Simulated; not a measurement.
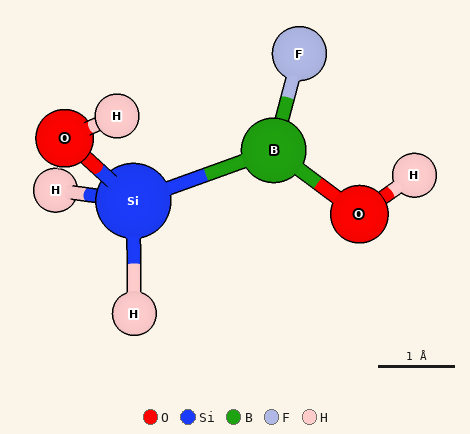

**Figure 1.** The structure (ball-and-stick view, seen at an oblique angle).

BSiH4O2F (charge −1): single-point calculation

BSiH4O2F, charge −1, multiplicity 2, computed with MP2/def2-SVP, UHF.

The geometry was optimised with r2SCAN/def2-SVP.

## The program's output
```
Functional definition: HF
  name "HF"
  exchange = exact_x
  correlation = 0
901 factors; integrals over basis functions are off by at most 1.3e-3 eV
mean field evaluation 1: about -15368.2317 eV, gradient 2.3e1 eV
mean field evaluation 2: about -15368.2949 eV, gradient 2.3e1 eV
mean field evaluation 4: about -15371.2892 eV, gradient 3.0e0 eV
mean field evaluation 8: about -15371.4164 eV, gradient 3.1e-1 eV
mean field evaluation 16: about -15371.4202 eV, gradient 2.1e-6 eV
mean field -15371.42018879 eV, -564.8892728153 hartree, gradient 2.1e-6 eV, S^2 0.760720; 0 other end points of the search recorded, 0 dependent functions left out
9 core orbitals not correlated: weight in the atoms' cores, before any rotation towards them, 1.000 or more for the frozen orbitals, at most 0.000 for the correlated occupied ones
reference -15371.42018879 eV, -564.8892728153 hartree; 16, 15 occupied and 69, 70 virtual orbitals, 901 factors
second order -20.33686484 eV of doubles, -0.00000000 eV of singles
Total energy: -15391.75705363 eV, -565.6366388134 hartree
```

This output came from the following input.

## Input file
```yaml
crystal:
  periodic: [false, false, false]
  atoms:
    - symbol: O
      position_ang: [1.104254, 0.596508, 1.793797]
    - symbol: Si
      position_ang: [0.707018, -0.550561, 0.561791]
    - symbol: B
      position_ang: [-0.740135, 0.198939, -0.566802]
    - symbol: O
      position_ang: [-0.680704, 0.251859, -1.986678]
    - symbol: F
      position_ang: [-2.064884, 0.325036, -0.101816]
    - symbol: H
      position_ang: [0.796943, 1.434571, 1.401765]
    - symbol: H
      position_ang: [1.920363, -0.825186, -0.316062]
    - symbol: H
      position_ang: [0.645564, -1.775357, 1.480784]
    - symbol: H
      position_ang: [-1.600021, 0.297890, -2.283878]
basis:
  gaussian:
    orbitals: def2-SVP
total_charge: -1
magnetization:
  spin_polarized: true
  initial_magnetization: 1
correlation:
  method: mp2
  frozen_orbitals: {B: 1, F: 1, H: 0, O: 1, Si: 5}
```

Launch command:
```bash
dft run molecule.yaml --threads 1 --pin off --max-ram 3480MiB --events-out events.jsonl --progress --plain --runs-dir runs
```

## Summary

```csv
quantity,value
outcome,converged
total energy,−565.636639 hartree
SCF energy,−564.889273 hartree
MP2 energy,−565.636639 hartree
correlation energy,−0.747366 hartree
basis functions,94
⟨S²⟩,0.761
SCF solution under orbital rotations,stable
hardware,"1 thread of Intel Xeon (Granite Rapids), 32 GiB of memory available, shared host"
wall time,1.6 s
peak memory,0.2 GiB
```
